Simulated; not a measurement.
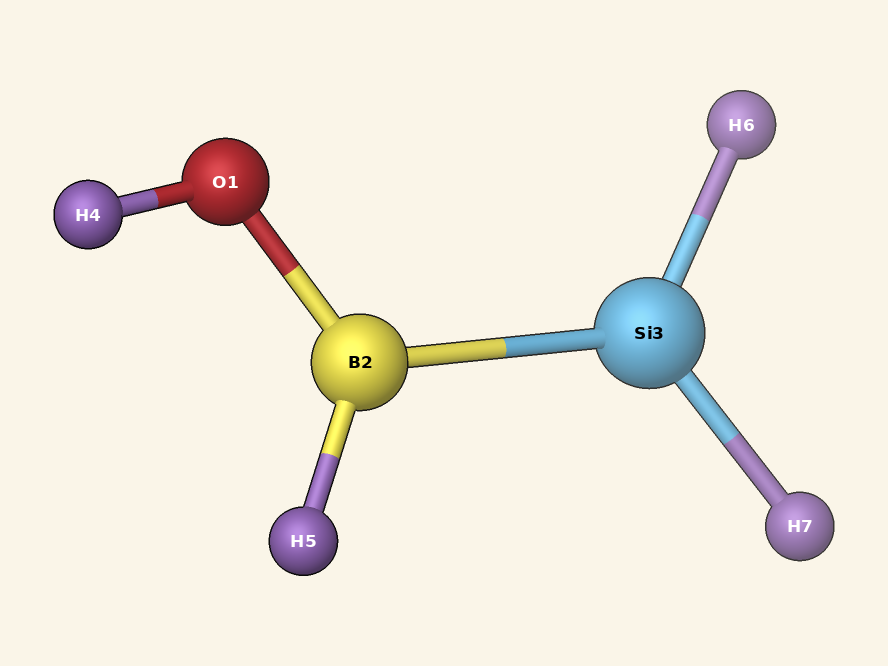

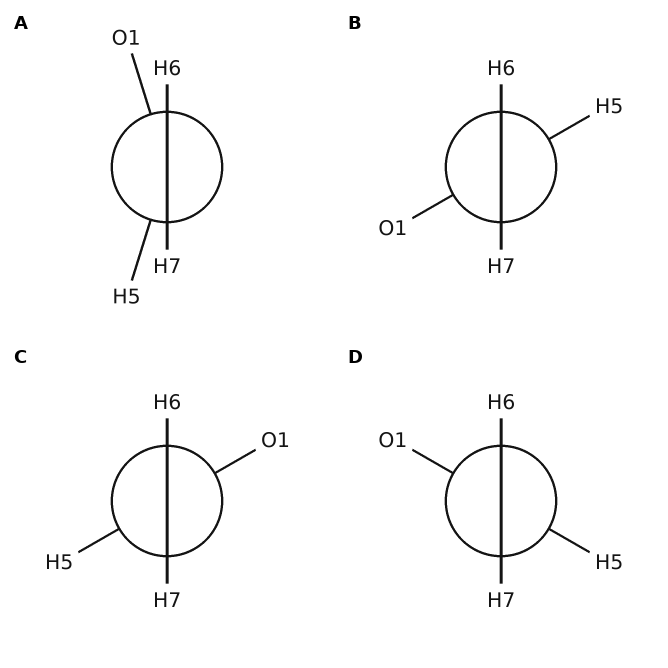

Atoms fade into the background with distance from the viewer. Bonds that would overlap in a projection are set slightly apart. Charge 0, doublet. The geometry was computed by an optimisation with PBE0-D4/def2-TZVP. No frequency run is at hand to confirm it as a minimum.

**Which Newman projection shows the view along Si3–B2, with Si3 in front?**

A. The torsion angle H6–Si3–B2–O1 is 0°, synperiplanar (eclipsed).

The PBE0-D4/def2-TZVP relaxation behind this (7 atoms in its input) took 25 s of wall time on 2 threads of Arm Neoverse V1. The host was shared with other jobs. The program was a development build.
